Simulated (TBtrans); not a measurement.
# Conductance against thickness: layers of GaAs(001), As-terminated, between Al(100) leads

Runs of layers of GaAs(001), As-terminated, between Al(100) leads, by PBE in SIESTA and TBtrans, DZP basis; each point is a run of its own. Both spins are treated alike. The vertical scale is logarithmic.

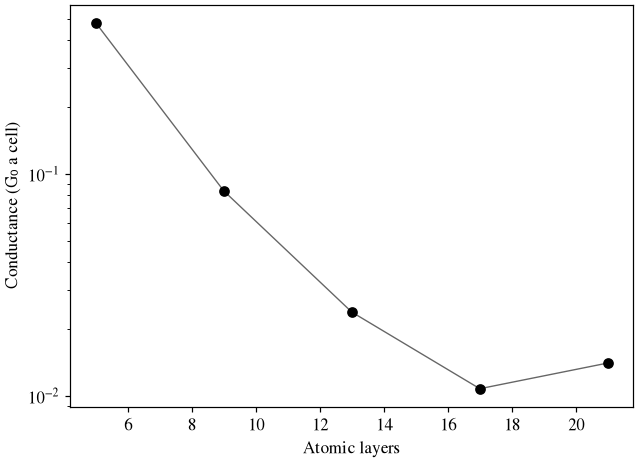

With five layers the conductance is 0.479 G₀ a cell, with 21 it is 0.0141.

| Atomic layers | Conductance (G₀ a cell) |
| --- | --- |
| 5 | 0.479 |
| 9 | 0.0839 |
| 13 | 0.0239 |
| 17 | 0.0108 |
| 21 | 0.0141 |

Values given without a source come from calculations.

Wall times in the study that this comes from, which may hold more runs than are used here (TBtrans, transmission, PBE, k-mesh 6×6×2, basis DZP), all on 4 MPI ranks of Arm Neoverse V1, shared host:

| formula | atoms | transverse mesh | wall time |
| --- | --- | --- | --- |
| Al26Ga2As3 | 31 | 12×12 | 2.3 min |
| Al26Ga4As5 | 35 | 12×12 | 2.4 min |
| Al26Ga6As7 | 39 | 12×12 | 2.4 min |
| Al26Ga8As9 | 43 | 12×12 | 2.5 min |
| Al26Ga10As11 | 47 | 8×8 | 76 s |

Each time is that of one step. Some steps read the files of earlier runs, which need not all be listed here.
